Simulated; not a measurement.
# Band structure of GeH

A single layer of GeH with a hexagonal cell, 3.8 Å from its lowest to its highest nuclei, a = 4.043 Å in the plane. The plot shows bands calculated with the PBE functional (a plane-wave cutoff of 420 eV and 6 × 6 × 1 k-points). Dots are the computed points. Zero is the top of the valence band.

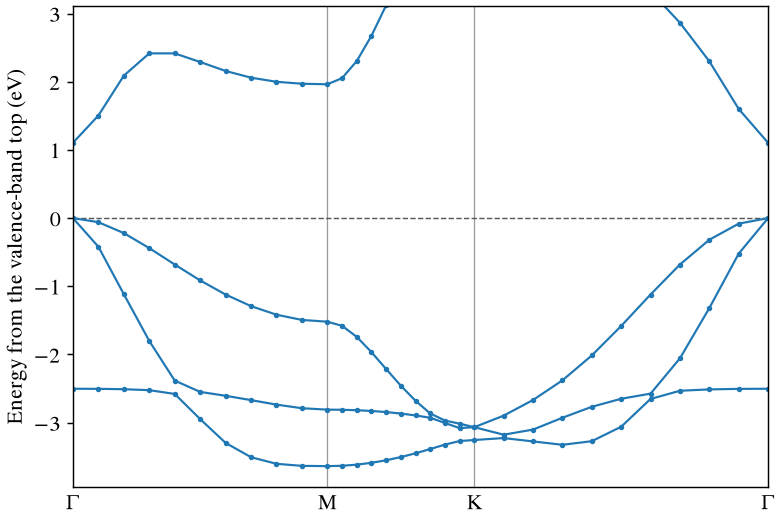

Both band edges lie at Γ on this path. The smallest gap on the path, 1.10 eV, is a vertical one to within 0.01 eV. The top valence bands (3 of them) reach down to −3.6 eV. Gaps from PBE tend to fall short of measured ones, often by a third or more. Spin–orbit coupling isn't included.

```
point  highest filled (eV)  lowest empty (eV)  difference (eV)
    Γ                 0.00               1.10             1.10
    M                −1.52               1.96             3.48
    K                −3.07               4.32             7.39
```

Some of these levels lie outside the frame of the plot.

Cost of the run (SCF and bands, PBE, GeH, 4 atoms, k-mesh 6×6×1, cutoff 420 eV): 1.9 s of wall time on 8 threads of Arm Neoverse V1, shared host.
